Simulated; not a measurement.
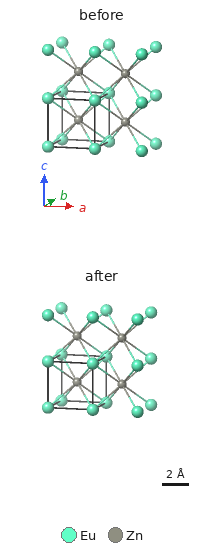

The structure of a crystal of EuZn (a generated structure, set up in Pm-3m) before (top) and after (bottom) a relaxation, at one scale.

A ball-and-stick model of the cell of the calculation, repeated 2 × 1 × 2 with one cell outlined, seen slightly off an axis.

Method: DFT PBEsol, scalar-relativistic, plane waves, PAW. (plane-wave cutoff 420 eV; k-point mesh 8 × 8 × 8; occupations gaussian; smearing width 0.05 eV; collinear spin; cell and atoms relaxed; force threshold 0.005 eV/Å; at most 80 steps)

Q: Summarise the run.

A: No atom moves by more than 0.005 Å relative to the cell. The volume changes by −12.8 %, with a = b = c 3.821 → 3.650 Å (−4.5 %). Among the contacts that change: Eu–Zn 3.309 → 3.161 Å. The space group stays Pm-3m (No. 221). The energy falls by 0.103 eV per cell of the calculation in 4 accepted moves (6 points after the start). All forces vanish by symmetry, so only the cell relaxes. The pressure goes from −4.13 to 0.00 GPa. The SCF was repeated twice at an unchanged geometry on a basis and grid sized afresh for the cell, which shifted the energy by 2.9 meV per cell of the calculation at most. The run took 5.9 s on 8 threads of Intel(R) Xeon(R) Platinum 8488C (Sapphire Rapids), on a shared host, peak memory 0.55 GiB.

Limits of the set-up: 4f states are treated without a Hubbard U.
